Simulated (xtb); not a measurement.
## Run report: SnN2H6O, frequency calculation

SnN2H6O, multiplicity 3, computed with GFN0-xTB (xtb 6.7.1).

The geometry was optimised with GFN0-xTB.

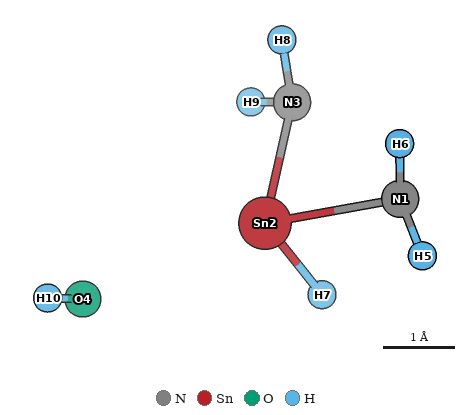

The structure (ball-and-stick view, seen at a tilt; atoms are numbered from 1 in the order of the input). Sticks mark near contacts.

**Input (start.xyz)**
```
10

N     -2.02001900    -0.49428900    -0.22649600
Sn     0.02291600     0.20928400    -0.41518800
N      0.44413400    -0.74206300     1.47068800
O      2.47610300     1.44889800    -1.35447000
H     -2.52320300    -0.44251700    -1.10911500
H     -2.56281300     0.03447300     0.45139700
H      0.44874000    -1.31903800    -1.23604000
H      0.10848400    -0.22257700     2.27710200
H      1.44149800    -0.88778000     1.60644600
H      2.24725800     2.36450900    -1.46132400
```

**File .CHRG**
```
0
```

**File .UHF**
```
2
```

Hardware: 1 thread of Intel Xeon @ 2.90GHz (Ice Lake), 16 GiB of memory available, shared host.

Launch command:
```bash
xtb --hess --wbo --gfn 0 -- start.xyz > run.log
```

**Log**
```
* xtb version 6.7.1
   ID    Z sym.   atoms
    1    7 N      1, 3
    2   50 Sn     2
    3    8 O      4
    4    1 H      5-10

           -------------------------------------------------
          |                Calculation Setup                |
           -------------------------------------------------

          program call               : xtb --hess --wbo --gfn 0 -- start.xyz
          coordinate file            : start.xyz
          omp threads                :                     1

molecular fragmentation (1/2 indicates fragments):
1112111112
# atoms in fragment 1/2:     8     2
 fragment masses (1/2) :      151.76       17.01
CMA distance (Bohr)    :   6.076
constraining FC (au)   :  0.0500

           -------------------------------------------------
          |                 G F N 0 - x T B                 |
           -------------------------------------------------

      * Hamiltonian:
        H0-scaling (s, p, d)           2.000000    2.486800    2.270000
        zeta-weighting                 1.000000
      * Dispersion:
        s8                             2.850000
        a1                             0.800000
        a2                             4.600000
        s9                             0.000000
      * Repulsion:
        kExp                           1.500000
        rExp                           1.000000
      * Coulomb:
        alpha                          0.000000
        third order                    atomic
        anisotropic                    false
      * Polar bond correction:
        rad-shift                      0.053700
        strength                      -0.012900
        en-exp                         3.484700
        en-scale                       0.509700

          ...................................................
          :                      SETUP                      :
          :.................................................:
          :  # basis functions                  34          :
          :  # atomic orbitals                  33          :
          :  # shells                           21          :
          :  # electrons                        26          :
          :  electronic temp.          300.0000000     K    :
          :  accuracy                    1.0000000          :
          :  -> integral cutoff          0.2500000E+02      :
          :  -> integral neglect         0.1000000E-07      :
          ...................................................
  Checking positiv definite overlap ...  done.

         #    Occupation            Energy/Eh            Energy/eV
      -------------------------------------------------------------
         1        2.0000           -0.7961711             -21.6649
       ...           ...                  ...                  ...
         8        2.0000           -0.4998814             -13.6025
         9        2.0000           -0.4967219             -13.5165
        10        2.0000           -0.4883828             -13.2896
        11        2.0000           -0.4562500             -12.4152
        12        1.9944           -0.4409874             -11.9999
        13        1.0056           -0.4311616             -11.7325
        14        1.0000           -0.4083975             -11.1131 (HOMO)
        15                         -0.2176444              -5.9224 (LUMO)
        16                         -0.2099513              -5.7131
        17                         -0.1757003              -4.7810
        18                         -0.1653195              -4.4986
        19                         -0.1463712              -3.9830
       ...                                ...                  ...
        33                          0.7895810              21.4856
      -------------------------------------------------------------
                  HL-Gap            0.1907531 Eh            5.1907 eV
             Fermi-level            0.0000000 Eh            0.0000 eV

 EHT (total)                   0 d,  0 h,  0 min,  0.002 sec
 EHT setup                      ...        0 min,  0.000 sec (  2.085%)
 Coordination number            ...        0 min,  0.000 sec (  1.162%)
 EEQ model density              ...        0 min,  0.000 sec (  1.329%)
 D4 Dispersion                  ...        0 min,  0.000 sec (  4.221%)
 Integral evaluation            ...        0 min,  0.001 sec ( 29.234%)
 Cholesky factorization         ...        0 min,  0.000 sec (  1.514%)
 Zeroth order Hamiltonian       ...        0 min,  0.000 sec ( 16.187%)
 Gradient calculation           ...        0 min,  0.001 sec ( 38.387%)

         :::::::::::::::::::::::::::::::::::::::::::::::::::::
         ::                     SUMMARY                     ::
         :::::::::::::::::::::::::::::::::::::::::::::::::::::
         :: total energy             -14.703229722976 Eh    ::
         :: gradient norm              0.000295503179 Eh/a0 ::
         :: HOMO-LUMO gap              5.190655002154 eV    ::
         ::.................................................::
         :: H0 energy                -14.579403200900 Eh    ::
         :: repulsion energy           0.104984533695 Eh    ::
         :: electrostat energy        -0.226880191508 Eh    ::
         :: -> Gsolv                   0.000000000000 Eh    ::
         ::    -> Gsasa                0.000000000000 Eh    ::
         ::    -> Gshift               0.000000000000 Eh    ::
         :: dispersion energy         -0.001930864262 Eh    ::
         :: short-range corr.         -0.000000000000 Eh    ::
         :: add. restraining           0.000000000000 Eh    ::
         :: total charge              -0.000000000000 e     ::
         :::::::::::::::::::::::::::::::::::::::::::::::::::::

           -------------------------------------------------
          |                Numerical Hessian                |
           -------------------------------------------------
step length          :   0.00500
SCC accuracy         :   0.30000
Hessian scale factor :   1.00000
frozen atoms in %    :   0.00000    0
RMS gradient         :   0.00030
estimated CPU  time      0.00 min

writing file <hessian>.

 projected vibrational frequencies (cm⁻¹)
eigval :       -0.00    -0.00    -0.00    -0.00     0.00     0.00
eigval :       15.38    48.32    83.04   125.45   161.41   173.50
eigval :      257.84   353.79   369.01   421.83   460.81   514.90
eigval :      548.43   607.95   633.07   641.82  1368.58  1372.15
eigval :     1535.11  3333.05  3336.81  3380.23  3384.53  3537.38
           -------------------------------------------------
          |                Property Printout                |
           -------------------------------------------------

    * Orbital Energies and Occupations

         #    Occupation            Energy/Eh            Energy/eV
      -------------------------------------------------------------
         1        2.0000           -0.7961711             -21.6649
         2        2.0000           -0.6921288             -18.8338
         3        2.0000           -0.6860268             -18.6677
         4        2.0000           -0.6771874             -18.4272
         5        2.0000           -0.5629734             -15.3193
         6        2.0000           -0.5582530             -15.1908
         7        2.0000           -0.5149528             -14.0126
         8        2.0000           -0.4998814             -13.6025
         9        2.0000           -0.4967219             -13.5165
        10        2.0000           -0.4883828             -13.2896
        11        2.0000           -0.4562500             -12.4152
        12        1.9944           -0.4409874             -11.9999
        13        1.0056           -0.4311616             -11.7325
        14        1.0000           -0.4083975             -11.1131 (HOMO)
        15                         -0.2176444              -5.9224 (LUMO)
        16                         -0.2099513              -5.7131
        17                         -0.1757003              -4.7810
        18                         -0.1653195              -4.4986
        19                         -0.1463712              -3.9830
        20                         -0.1289748              -3.5096
        21                         -0.1092205              -2.9720
        22                         -0.0815522              -2.2191
        23                          0.0108999               0.2966
        24                          0.0245803               0.6689
        25                          0.0667197               1.8155
       ...                                ...                  ...
        33                          0.7895810              21.4856
      -------------------------------------------------------------
                  HL-Gap            0.1907531 Eh            5.1907 eV
             Fermi-level            0.0000000 Eh            0.0000 eV

     #   Z          covCN         q      C6AA      α(0)
     1   7 N        2.523    -1.074    54.749    11.075
     2  50 Sn       2.551     0.839   358.947    37.589
     3   7 N        2.527    -1.059    53.871    10.986
     4   8 O        0.847    -0.754    30.143     7.367
     5   1 H        0.861     0.381     0.515     1.124
     6   1 H        0.861     0.400     0.479     1.085
     7   1 H        0.895     0.036     2.509     2.479
     8   1 H        0.861     0.398     0.482     1.087
     9   1 H        0.861     0.402     0.476     1.081
    10   1 H        0.806     0.431     0.431     1.032

 Mol. C6AA /au·bohr⁶  :       1917.280046
 Mol. C8AA /au·bohr⁸  :     102957.684415
 Mol. α(0) /au        :         74.904125

Wiberg/Mayer (AO) data.
largest (>0.10) Wiberg bond orders for each atom

 ---------------------------------------------------------------------------
     #   Z sym  total        # sym  WBO       # sym  WBO       # sym  WBO
 ---------------------------------------------------------------------------
     1   7 N    3.023 --     6 H    0.969     5 H    0.967     2 Sn   0.796
                             4 O    0.138
     2  50 Sn   2.708 --     7 H    0.828     3 N    0.814     1 N    0.796
                             4 O    0.262
     3   7 N    3.009 --     8 H    0.969     9 H    0.967     2 Sn   0.814
                             4 O    0.120
     4   8 O    1.560 --    10 H    0.996     2 Sn   0.262     1 N    0.138
                             3 N    0.120
     5   1 H    0.973 --     1 N    0.967
     6   1 H    0.975 --     1 N    0.969
     7   1 H    0.963 --     2 Sn   0.828
     8   1 H    0.975 --     3 N    0.969
     9   1 H    0.973 --     3 N    0.967
    10   1 H    0.999 --     4 O    0.996
 ---------------------------------------------------------------------------

Topologies differ in total number of bonds
Writing topology from bond orders to xtbtopo.mol

 dipole moment from electron density (au)
     X       Y       Z
   1.9279   3.7892  -1.0195  total (Debye):   11.112

           -------------------------------------------------
          |               Frequency Printout                |
           -------------------------------------------------
 projected vibrational frequencies (cm⁻¹)
eigval :       -0.00    -0.00    -0.00    -0.00     0.00     0.00
eigval :       15.38    48.32    83.04   125.45   161.41   173.50
eigval :      257.84   353.79   369.01   421.83   460.81   514.90
eigval :      548.43   607.95   633.07   641.82  1368.58  1372.15
eigval :     1535.11  3333.05  3336.81  3380.23  3384.53  3537.38
 reduced masses (amu)
   1: 26.32   2: 15.77   3: 79.47   4: 78.80   5: 69.15   6: 33.82   7: 30.07   8: 37.97
   9:  2.17  10: 13.76  11:  2.24  12:  6.75  13: 27.01  14: 23.24  15: 24.52  16:  3.49
  17:  2.37  18:  2.04  19:  2.81  20:  3.05  21:  3.67  22:  2.75  23:  2.00  24:  2.00
  25:  1.94  26:  1.54  27:  1.54  28:  2.08  29:  2.08  30:  1.89
 IR intensities (km·mol⁻¹)
   1:  3.26   2:  0.13   3:  2.02   4:  0.36   5:  1.59   6:  6.36   7: 10.62   8:  6.65
   9:163.47  10: 27.62  11: 19.23  12: 73.55  13:  0.57  14:  2.74  15:  2.76  16:225.93
Molecule has no symmetry elements
It seems to be the C1 point group
  17: 14.72  18: 60.42  19: 14.18  20:169.65  21:144.65  22: 79.33  23: 25.03  24: 28.90
  25: 34.18  26:115.27  27:123.62  28:  1.92  29:  2.80  30:101.33
 Raman intensities (Ä⁴*amu⁻¹)
   1:  0.00   2:  0.00   3:  0.00   4:  0.00   5:  0.00   6:  0.00   7:  0.00   8:  0.00
   9:  0.00  10:  0.00  11:  0.00  12:  0.00  13:  0.00  14:  0.00  15:  0.00  16:  0.00
  17:  0.00  18:  0.00  19:  0.00  20:  0.00  21:  0.00  22:  0.00  23:  0.00  24:  0.00
  25:  0.00  26:  0.00  27:  0.00  28:  0.00  29:  0.00  30:  0.00
 output can be read by thermo (or use thermo option).
 writing <g98.out> molden fake output.
 recommended (thermochemical) frequency scaling factor: 1.0
           -------------------------------------------------
          |             Thermodynamic Functions             |
           -------------------------------------------------

c1  symmetry found (for desy threshold:  0.10E+00) used in thermo

          ...................................................
          :                      SETUP                      :
          :.................................................:
          :  # frequencies                          24      :
          :  # imaginary freq.                       0      :
          :  linear?                             false      :
          :  only rotor calc.                    false      :
          :  symmetry                               c1      :
          :  rotational number                       1      :
          :  scaling factor                  1.0000000      :
          :  rotor cutoff                   50.0000000 cm⁻¹ :
          :  imag. cutoff                  -20.0000000 cm⁻¹ :
          :.................................................:

    mode    ω/cm⁻¹     T·S(HO)/kcal·mol⁻¹    T·S(FR)/kcal·mol⁻¹   T·S(vib)
   ------------------------------------------------------------------------
       1     15.38    -2.13370 (  0.89%)    -1.40431 ( 99.11%)    -1.41078
       2     48.32    -1.45644 ( 46.59%)    -1.06616 ( 53.41%)    -1.24799
       3     83.04    -1.13822 ( 88.38%)    -0.90596 ( 11.62%)    -1.11124
       4    125.45    -0.89880 ( 97.54%)    -0.78384 (  2.46%)    -0.89597
       5    161.41    -0.75527 ( 99.09%)    -0.70922 (  0.91%)    -0.75485
       6    173.50    -0.71473 ( 99.32%)    -0.68784 (  0.68%)    -0.71454
       7    257.84    -0.49981 ( 99.86%)    -0.57053 (  0.14%)    -0.49991
   ------------------------------------------------------------------------

   temp. (K)  partition function   enthalpy   heat capacity  entropy
                                   cal/mol     cal/K/mol   cal/K/mol   J/K/mol
 298.15  VIB  0.532E+04             4397.938     23.153     28.575
         ROT  0.182E+06              888.752      2.981     27.051
         INT  0.968E+09             5286.690     26.134     55.625
         TR   0.212E+28             1481.254      4.968     41.259
         TOT                        6767.9441    31.1018    96.8846   405.3650

       T/K    H(0)-H(T)+PV         H(T)/Eh          T*S/Eh         G(T)/Eh
   ------------------------------------------------------------------------
    298.15    0.107854E-01    0.715313E-01    0.460330E-01    0.254984E-01
   ------------------------------------------------------------------------

         :::::::::::::::::::::::::::::::::::::::::::::::::::::
         ::                  THERMODYNAMIC                  ::
         :::::::::::::::::::::::::::::::::::::::::::::::::::::
         :: total free energy         -14.677731369938 Eh   ::
         ::.................................................::
         :: total energy              -14.703229722976 Eh   ::
         :: zero point energy           0.060745927872 Eh   ::
         :: G(RRHO) w/o ZPVE           -0.035247574834 Eh   ::
         :: G(RRHO) contrib.            0.025498353038 Eh   ::
         :::::::::::::::::::::::::::::::::::::::::::::::::::::

           -------------------------------------------------
          | TOTAL ENERGY              -14.703229722976 Eh   |
          | TOTAL ENTHALPY            -14.631698389656 Eh   |
          | TOTAL FREE ENERGY         -14.677731369938 Eh   |
          | GRADIENT NORM               0.000295503179 Eh/α |
          | HOMO-LUMO GAP               5.190655002154 eV   |
           -------------------------------------------------

------------------------------------------------------------------------
------------------------------------------------------------------------
 total:
 *  cpu-time:     0 d,  0 h,  0 min,  0.119 sec
 * ratio c/w:     1.000 speedup
 SCF:
 *  cpu-time:     0 d,  0 h,  0 min,  0.002 sec
 * ratio c/w:     0.999 speedup
 analytical hessian:
 *  cpu-time:     0 d,  0 h,  0 min,  0.108 sec
 * ratio c/w:     1.000 speedup
```

**File vibspectrum**
```
$vibrational spectrum
#  mode     symmetry     wave number   IR intensity    selection rules
#                         cm**(-1)      (km*mol⁻¹)        IR
     1                      -0.00         0.00000          -
     2                      -0.00         0.00000          -
     3                      -0.00         0.00000          -
     4                      -0.00         0.00000          -
     5                       0.00         0.00000          -
     6                       0.00         0.00000          -
     7        a             15.38        10.61817         YES
     8        a             48.32         6.65062         YES
     9        a             83.04       163.46874         YES
    10        a            125.45        27.61546         YES
    11        a            161.41        19.23035         YES
    12        a            173.50        73.54791         YES
    13        a            257.84         0.57276         YES
    14        a            353.79         2.74334         YES
    15        a            369.01         2.76310         YES
    16        a            421.83       225.93168         YES
    17        a            460.81        14.72167         YES
    18        a            514.90        60.42262         YES
    19        a            548.43        14.17982         YES
    20        a            607.95       169.64746         YES
    21        a            633.07       144.65391         YES
    22        a            641.82        79.33441         YES
    23        a           1368.58        25.03441         YES
    24        a           1372.15        28.89724         YES
    25        a           1535.11        34.18399         YES
    26        a           3333.05       115.26598         YES
    27        a           3336.81       123.62199         YES
    28        a           3380.23         1.92229         YES
    29        a           3384.53         2.79747         YES
    30        a           3537.38       101.33139         YES
$end
```

**Standard error**
```
normal termination of xtb
```

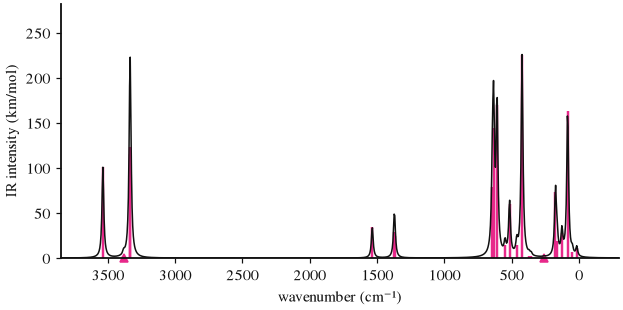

Harmonic infrared spectrum, unscaled: sticks (degenerate modes added up, dark ones marked on the axis) with a Lorentzian envelope of 16 cm⁻¹ full width, scaled to the tallest stick. 24 modes from 15 to 3537 cm⁻¹, none imaginary. The strongest line is at 422 cm⁻¹ (226 km/mol).

**Results in brief**

| quantity | value |
| --- | --- |
| outcome | converged |
| electrons treated | 26 |
| total energy | −14.703230 hartree |
| dispersion energy | −0.001931 hartree |
| basis functions | 34 |
| zero-point energy | 0.060746 hartree |
| dipole moment | 11.11 D |
| wavenumbers, lowest and highest | 15 and 3537 cm⁻¹ |
| peak memory | 0.069 GiB |
